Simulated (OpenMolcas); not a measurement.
**C$_{3}$H$_{12}$InP: spin-orbit calculation (part 1 of 4)**

- system: C$_{3}$H$_{12}$InP, SMILES C[In-](C)(C)[PH3+]
- method: CASPT2/ANO-RCC-VDZ, DKH2 (OpenMolcas 26.06)

The geometry comes from this level: PBE0-D4/def2-TZVP.

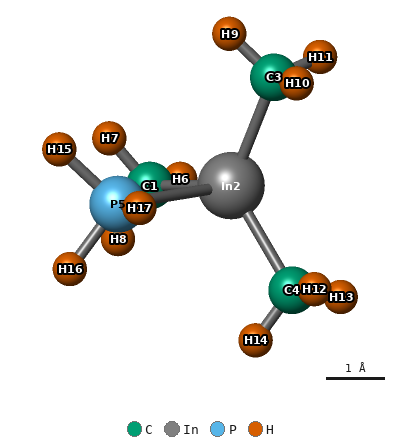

Fig. 1: The structure as given in the input (ball-and-stick view, seen at a tilt; atoms are numbered from 1 in the order of the input). Sticks mark near contacts. Bond lengths as drawn: C–H 1.09 Å, C–In 2.18 Å, H–P 1.41 Å and In–P 2.87 Å.

Input file:
```
* C3H12InP CASPT2
&GATEWAY
Coord=geom.xyz
Basis=ANO-RCC-VDZ
Group=NoSym
RICD
AMFI
AngMom=0.0 0.0 0.0
&SEWARD
&RASSCF
FileOrb=$CurrDir/step2.RasOrb
Spin=1
Nactel=2 0 0
Inactive=46
Ras2=2
OrbListing=Nothing
&CASPT2
Imaginary=0.2
>>> COPY $Project.JobMix JOB001
&RASSCF
FileOrb=$CurrDir/step2.RasOrb
Spin=3
Nactel=2 0 0
Inactive=46
Ras2=2
OrbListing=Nothing
&CASPT2
Imaginary=0.2
>>> COPY $Project.JobMix JOB002
&RASSI
NrOfJobIphs=2 all
SpinOrbit
EJob
SOCoupling=1
```

File geom.xyz:
```
17

C     -0.722980     0.979220    -1.976810
In     0.395960    -0.142790    -0.486840
C      2.152280     0.759910     0.424970
C      0.109250    -2.293920    -0.340760
P     -1.371890     0.494700     1.687900
H     -0.230000     0.892870    -2.948530
H     -0.772760     2.039940    -1.722440
H     -1.739490     0.595320    -2.084480
H      2.006550     1.827900     0.599290
H      2.400410     0.279410     1.373570
H      3.011630     0.645590    -0.240710
H      0.426030    -2.673000     0.632990
H      0.707730    -2.797100    -1.104540
H     -0.935100    -2.568780    -0.502370
H     -1.587780     1.839440     2.064710
H     -2.733430     0.119990     1.636830
H     -1.116410     0.001310     2.987220
```

Run on 1 thread of Intel Xeon (Granite Rapids), 64 GiB of memory available, shared host.

Command:
```bash
export MOLCAS_MEM=1860
pymolcas step7.input > step7.log
```

The program's output:
```
--- Start Module: gateway ---

                                              &GATEWAY

                       available to each process: 1.9 GB of memory, 1 thread

++    Symmetry information:
      ---------------------

                    Character Table for C1

                             E
                    a        1  x, y, xy, Rz, z, xz, Ry, yz, Rx, I
--

++    Basis set information:
      ----------------------

      Basis set label: C.ANO-RCC...3S2P.

      Electronic valence basis set:
      ------------------
      Associated Effective Charge   6.000000 au
      Associated Actual Charge      6.000000 au
      Nuclear Model: Point charge

      Shell  nPrim  nBasis  Cartesian Spherical Contaminant
         s      14       3        X
         p       9       2        X

      Basis set label: IN.ANO-RCC...6S5P2D.

      Electronic valence basis set:
      ------------------
      Associated Effective Charge  49.000000 au
      Associated Actual Charge     49.000000 au
      Nuclear Model: Point charge

      Shell  nPrim  nBasis  Cartesian Spherical Contaminant
         s      22       6        X
         p      19       5        X
         d      13       2                 X

      Basis set label: C.ANO-RCC...3S2P.

      Electronic valence basis set:
      ------------------
      Associated Effective Charge   6.000000 au
      Associated Actual Charge      6.000000 au
      Nuclear Model: Point charge

      Shell  nPrim  nBasis  Cartesian Spherical Contaminant
         s      14       3        X
         p       9       2        X

      Basis set label: P.ANO-RCC...4S3P.

      Electronic valence basis set:
      ------------------
      Associated Effective Charge  15.000000 au
      Associated Actual Charge     15.000000 au
      Nuclear Model: Point charge

      Shell  nPrim  nBasis  Cartesian Spherical Contaminant
         s      17       4        X
         p      12       3        X

      Basis set label: H.ANO-RCC...2S.

      Electronic valence basis set:
      ------------------
      Associated Effective Charge   1.000000 au
      Associated Actual Charge      1.000000 au
      Nuclear Model: Point charge

      Shell  nPrim  nBasis  Cartesian Spherical Contaminant
         s       8       2        X
--

++    Molecular structure info:
      -------------------------

                    ************************************************
                    **** Cartesian Coordinates / bohr, angstrom ****
                    ************************************************

     Center  Label                x              y              z                     x              y              z
        1      C1              -1.366234       1.850458      -3.735630             -0.722980       0.979220      -1.976810
        2      IN2              0.748256      -0.269834      -0.919994              0.395960      -0.142790      -0.486840
        3      C3               4.067220       1.436022       0.803077              2.152280       0.759910       0.424970
        4      C4               0.206453      -4.334881      -0.643943              0.109250      -2.293920      -0.340760
        5      P5              -2.592496       0.934848       3.189669             -1.371890       0.494700       1.687900
        6      H6              -0.434637       1.687280      -5.571914             -0.230000       0.892870      -2.948530
        7      H7              -1.460305       3.854928      -3.254940             -0.772760       2.039940      -1.722440
        8      H8              -3.287160       1.124992      -3.939096             -1.739490       0.595320      -2.084480
        9      H9               3.791830       3.454230       1.132494              2.006550       1.827900       0.599290
       10      H10              4.536117       0.528008       2.595671              2.400410       0.279410       1.373570
       11      H11              5.691156       1.219988      -0.454876              3.011630       0.645590      -0.240710
       12      H12              0.805080      -5.051238       1.196178              0.426030      -2.673000       0.632990
       13      H13              1.337416      -5.285753      -2.087278              0.707730      -2.797100      -1.104540
       14      H14             -1.767083      -4.854291      -0.949342             -0.935100      -2.568780      -0.502370
       15      H15             -3.000469       3.476038       3.901736             -1.587780       1.839440       2.064710
       16      H16             -5.165434       0.226748       3.093160             -2.733430       0.119990       1.636830
       17      H17             -2.109709       0.002476       5.645028             -1.116410       0.001310       2.987220

                    *************************************************
                    **** InterNuclear Distances / bohr, angstrom ****
                    *************************************************

     Atom centers         bohr        angstrom
    9 H9        3 C3      2.063376        1.091892
   12 H12       4 C4
    8 H8        1 C1      2.063408        1.091909
   10 H10       3 C3
    7 H7        1 C1      2.063447        1.091929
   14 H14       4 C4
   11 H11       3 C3      2.065499        1.093015
    6 H6        1 C1      2.065537        1.093035
   13 H13       4 C4
   16 H16       5 P5      2.670342        1.413084
   15 H15       5 P5      2.670418        1.413124
   17 H17       5 P5
   11 H11      10 H10     3.334485        1.764533
    7 H7        6 H6      3.334512        1.764548
   11 H11       9 H9
   14 H14      13 H13
    8 H8        6 H6      3.334539        1.764562
   13 H13      12 H12     3.334586        1.764587
   10 H10       9 H9      3.355239        1.775516
    8 H8        7 H7      3.355297        1.775547
   14 H14      12 H12
   17 H17      15 H15     3.987249        2.109961
   16 H16      15 H15     3.987324        2.110001
   17 H17      16 H16     3.987453        2.110069
    3 C3        2 IN2     4.110275        2.175064
    4 C4        2 IN2
    2 IN2       1 C1      4.110293        2.175073
   11 H11       2 IN2     5.183451        2.742964
   13 H13       2 IN2     5.183542        2.743012
    6 H6        2 IN2     5.183617        2.743052
   12 H12       2 IN2     5.229076        2.767108
    7 H7        2 IN2     5.229089        2.767115
   10 H10       2 IN2     5.229183        2.767164
    9 H9        2 IN2     5.229217        2.767182
    8 H8        2 IN2     5.229248        2.767199
   14 H14       2 IN2
    5 P5        2 IN2     5.431502        2.874227
--

            Nuclear Potential Energy            598.51769123 au

--- Stop Module: gateway /rc=_RC_ALL_IS_WELL_ ---
--- Module gateway spent 4 seconds ---

--- Start Module: seward ---

                                              &SEWARD

                       available to each process: 1.9 GB of memory, 1 thread

               SEWARD will generate:
                  Multipole Moment integrals up to order  2
                  Kinetic Energy integrals
                  Nuclear Attraction integrals (point charge)
                  One-Electron Hamiltonian integrals
                  Velocity integrals
                  Relativistic Douglas-Kroll-Hess integrals:
                    - Parametrization         : EXP
                    - DKH order of Hamiltonian: 2
                    - DKH order of Properties : 0
                         - multipole moment operators
                         - electric potential operators
                         - contact operators
                  Orbital angular momentum around (  0.0000   0.0000   0.0000 )
                  Velocity quadrupole around (  0.2036  -0.0734  -0.2501 )
                  Atomic mean-field integrals
                  RI decomposed two-electron repulsion integrals stored Cholesky style
                   - acCD auxiliary basis
                   - CD Threshold:   1.00E-04

                   Integrals are discarded if absolute value <: 1.00E-14
                   Integral cutoff threshold is set to       <: 1.00E-16

            Nuclear Potential Energy            598.51769123 au

      Basis set specifications :
      Symmetry species         a
      Basis functions           95

--- Stop Module: seward /rc=_RC_ALL_IS_WELL_ ---
--- Module seward spent 2 seconds ---

--- Start Module: rasscf ---

                                              &RASSCF

                       available to each process: 1.9 GB of memory, 1 thread

      Header of the ONEINT file:
      --------------------------

      OrdInt status: non-squared

      Cartesian coordinates in angstrom:
      -----------------------------------------------------
      No.  Label        X            Y            Z
      -----------------------------------------------------
       1   C1        -0.72298000   0.97922000  -1.97681000
       2   IN2        0.39596000  -0.14279000  -0.48684000
       3   C3         2.15228000   0.75991000   0.42497000
       4   C4         0.10925000  -2.29392000  -0.34076000
       5   P5        -1.37189000   0.49470000   1.68790000
       6   H6        -0.23000000   0.89287000  -2.94853000
       7   H7        -0.77276000   2.03994000  -1.72244000
       8   H8        -1.73949000   0.59532000  -2.08448000
       9   H9         2.00655000   1.82790000   0.59929000
      10   H10        2.40041000   0.27941000   1.37357000
      11   H11        3.01163000   0.64559000  -0.24071000
      12   H12        0.42603000  -2.67300000   0.63299000
      13   H13        0.70773000  -2.79710000  -1.10454000
      14   H14       -0.93510000  -2.56878000  -0.50237000
      15   H15       -1.58778000   1.83944000   2.06471000
      16   H16       -2.73343000   0.11999000   1.63683000
      17   H17       -1.11641000   0.00131000   2.98722000
      -----------------------------------------------------
      Nuclear repulsion energy =  598.51769123

++    Wave function specifications:
      -----------------------------

      Number of closed shell electrons          92
      Number of electrons in active shells       2
      Max number of holes in RAS1 space          0
      Max nr of electrons in RAS3 space          0
      Number of inactive orbitals               46
      Number of active orbitals                  2
      Number of secondary orbitals              47
      Spin quantum number                      0.0
      State symmetry                             1
--

++    Orbital specifications:
      -----------------------

      Symmetry species                           1
                                                 a
      Frozen orbitals                            0
      Inactive orbitals                         46
      Active orbitals                            2
      RAS1 orbitals                              0
      RAS2 orbitals                              2
      RAS3 orbitals                              0
      Secondary orbitals                        47
      Deleted orbitals                           0
      Number of basis functions                 95
--

++    CI expansion specifications:
      ----------------------------

      Number of CSFs                             3
      Number of spin combinations                3
      Number of determinants                     4
      Number of root(s) required                 1
      Root chosen for geometry opt.              1
      CI root used                               1

      highest root included in the CI            1
      max. size of the explicit Hamiltonian      3
--

++    Optimization specifications:
      ----------------------------

      RASSCF algorithm: LK RI/DF
      Maximum number of macro iterations       200
      Maximum number of SX iterations          100
      Threshold for RASSCF energy            1.000E-08
      Threshold for max MO rotation          1.000E-01
      Threshold for max BLB element          1.000E-04
      Level shift parameter                  5.000E-01
      Make Quasi-Newton update
--

      The MO-coefficients are taken from the file:
      step2.RasOrb
      Title: RASSCF average (pseudo-natural) orbitals

      Total molecular charge    0.00

      ************************************************************************************************************************
      *                                            Wave function control section                                             *
      ************************************************************************************************************************

                                         RASSCF iterations: Energy and convergence statistics
                                         ----------------------------------------------------

          iter iter root      energy       change     param      element    value   shift minimum  type update hh:mm:ss
 Nr of preliminary CI iterations:   1
      Total energies have been shifted. Add                -6000.00 au
        1   1    3    1  -339.17334577    0.00E+00   1.05E-05   34  82 1 -1.76E-06   0.10   0.00    SX    NO    0:00:00
        2   1    3    1  -339.17334577   -1.69E-10   6.37E-06   47  83 1 -7.38E-07   0.10   0.00    SX    NO    0:00:00
        3   1    3    1  -339.17334577    4.55E-12   3.86E-06   47  83 1 -3.97E-07   0.10   0.00    SX    NO    0:00:00
        4   1    2    1  -339.17334577   -6.37E-12   2.31E-06   47  83 1 -2.25E-07   0.10   0.00    SX    NO    0:00:00
      Convergence after  4 iterations
        5   1    2    1  -339.17334577   -1.18E-11   2.31E-06   47  83 1 -1.33E-07   0.10   0.00    SX    NO    0:00:00

      ************************************************************************************************************************
                                                      Wave function printout:
                       occupation of active orbitals, and spin coupling of open shells (u,d: Spin up or down)
      ************************************************************************************************************************

      Note: transformation to natural orbitals
      has been made, which may change the order of the CSFs.

      printout of CI-coefficients larger than  0.05 for root  1
      energy=   -6339.173346
      conf/sym  11     Coeff  Weight
             1  20   0.99546 0.99093
             3  02  -0.09521 0.00907

      Natural orbitals and occupation numbers for root  1
      sym 1:   1.981869   0.018131

      ************************************************************************************************************************
      *                                                    Final results                                                     *
      ************************************************************************************************************************

++    Final optimization conditions:
      ------------------------------

      Average CI energy                           -6339.17334577
      RASSCF energy for state  1                  -6339.17334577
      Super-CI energy                                -0.00000000
      RASSCF energy change                           -0.00000000
      Max change in MO coefficients               4.580E-06
      Max non-diagonal density matrix element     2.315E-06
      Maximum BLB matrix element                 -1.325E-07
      (orbital pair  47,  83 in symmetry   1)
      Norm of electronic gradient            3.823E-07
--

      Final state energy(ies):
      ------------------------

::    RASSCF root number  1 Total energy:  -6339.17334577
      Von Neumann Entropy (Root   1) =  0.07453

      Mulliken population analysis for root number:  1
      -----------------------------------------------

++    Molecular charges:
      ------------------

      Mulliken charges per centre
      ---------------------------

                C1      IN2     C3      C4      P5      H6      H7      H8      H9      H10     H11     H12
      Total    6.7056 47.8571  6.7054  6.6815 14.6945  0.9081  0.9058  0.9059  0.9059  0.9059  0.9081  0.9213

      N-E     -0.7056  1.1429 -0.7054 -0.6815  0.3055  0.0919  0.0942  0.0941  0.0941  0.0941  0.0919  0.0787

                H13     H14     H15     H16     H17
      Total    0.9106  0.9083  1.0587  1.0586  1.0587

      N-E      0.0894  0.0917 -0.0587 -0.0586 -0.0587

      Total electronic charge=   94.000000

      Total            charge=   -0.000000
--

      Expectation values of various properties for root number:  1
      -----------------------------------------------------------

++    Molecular properties:
      ---------------------

      Charge (e):
                      =   -0.0000
      Dipole Moment (debye):
      Origin of the operator (angstrom)=    0.1077   -0.0389   -0.1324
                   X= -2.0747E+00               Y=  7.3570E-01               Z=  2.5485E+00           Total=  3.3675E+00
      Quadrupole Moment (debye*angstrom):
      Origin of the operator (angstrom)=    0.1077   -0.0389   -0.1324
                  XX= -6.2802E+01              XY= -2.1345E+00              XZ= -7.2669E+00              YY= -6.7902E+01
                  YZ=  2.6117E+00              ZZ= -5.9756E+01
      In traceless form (debye*angstrom)
                  XX=  1.0267E+00              XY= -3.2017E+00              XZ= -1.0900E+01              YY= -6.6234E+00
                  YZ=  3.9175E+00              ZZ=  5.5967E+00
--
```

The OpenMolcas run behind this (17 atoms in its input) needed 19 s (wall time) on one thread of Intel Xeon 6975P-C (Granite Rapids). The machine was shared, so the time is rough.
